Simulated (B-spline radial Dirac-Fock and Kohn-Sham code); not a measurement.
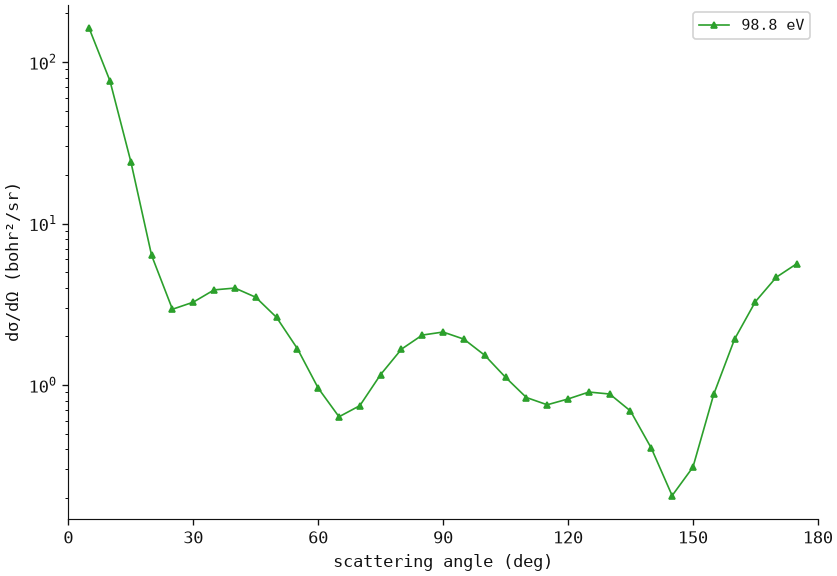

Differential cross section for elastic electron scattering against angle at 98.8 eV, computed at the marked angles. System: neutral Ac. The calculation used Dirac partial waves in the static Dirac–Fock field with Furness–McCarthy exchange, no polarisation or absorption (a B-spline radial code).

What does this calculation give for the integrated and first transport cross sections at 98.8 eV, and for the share scattered backwards?

39.6 and 16.5 bohr²; 19 % goes into the backward hemisphere.

By what factor does the cross section at 98.8 eV drop from 5° to 175°?

From 162 to 5.7 bohr²/sr, a factor of 29. The model is rough under about 200 eV.

Where are the minima at 98.8 eV?

Near 25° (2.9 bohr²/sr), 65° (0.64 bohr²/sr), 115° (0.75 bohr²/sr) and 145° (0.21 bohr²/sr), to the spacing of the grid. The model is rough under about 200 eV.
